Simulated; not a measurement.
System: zincblende KBr, space group F-43m, 2 atoms in the primitive cell, relaxed with r2SCAN; cubic a = 7.377 Å. Starting point: PBE, built-in PAW set, no spin polarisation, no spin-orbit coupling, 4×4×4 k mesh, 420 eV cutoff, fixed occupations. Many-body step: G0W0 with empty bands 299, screening cutoff 120 eV and frequency treatment contour deformation.

In PBE the smallest gap over these k points is 4.28 eV, with direct gaps of 4.30 eV at Γ, 6.09 eV at X and 6.16 eV at (0.00, 0.25, −0.25).

Question: What does G0W0 give?

Answer: Over the k points that were corrected, the smallest gap goes from 4.28 eV in PBE (direct at Γ to within 0.02 eV) to 7.06 eV in G0W0 (direct at Γ to within 0.02 eV), a change of +2.78 eV (+65 %). Counted from the valence top, the lowest empty level moves by +2.78 eV at Γ, +2.86 eV at X and +2.90 eV at (0.00, 0.25, −0.25); over the 8 points that were corrected the shifts run from +2.78 to +2.95 eV: a spread of 0.17 eV on a mean of 2.87 eV, so one scissor shift describes this level well. The quasiparticle weight (renormalisation factor) lies between 0.80 and 0.88 for the top filled and first empty levels.

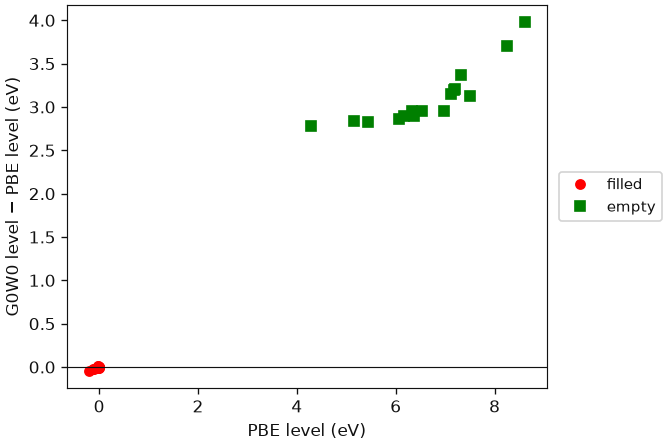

Change of each level from PBE to G0W0 against its PBE energy, both sets counted from their own valence top.

| k point | PBE direct gap (eV) | G0W0 direct gap (eV) |
| --- | --- | --- |
| Γ | 4.30 | 7.07 |
| X | 6.09 | 8.96 |
| (0.00, 0.25, −0.25) | 6.16 | 9.06 |

Spin-orbit coupling is left out, which matters for Br. The usual form of KBr is rocksalt. Bands, cutoffs and mesh are finite, so these values aren't at the basis limit.

Cost: the run behind this (2 atoms in its input) took 2.6 min of wall time on 2 threads of Arm Neoverse N1, with a peak memory of 0.83 GiB. Launch command: `dft run input.yaml --threads 2 --pin off --max-ram 2211MiB --backend cpu --events-out ev --progress --plain --runs-dir out`. The host was shared with other jobs. The program was a development build.
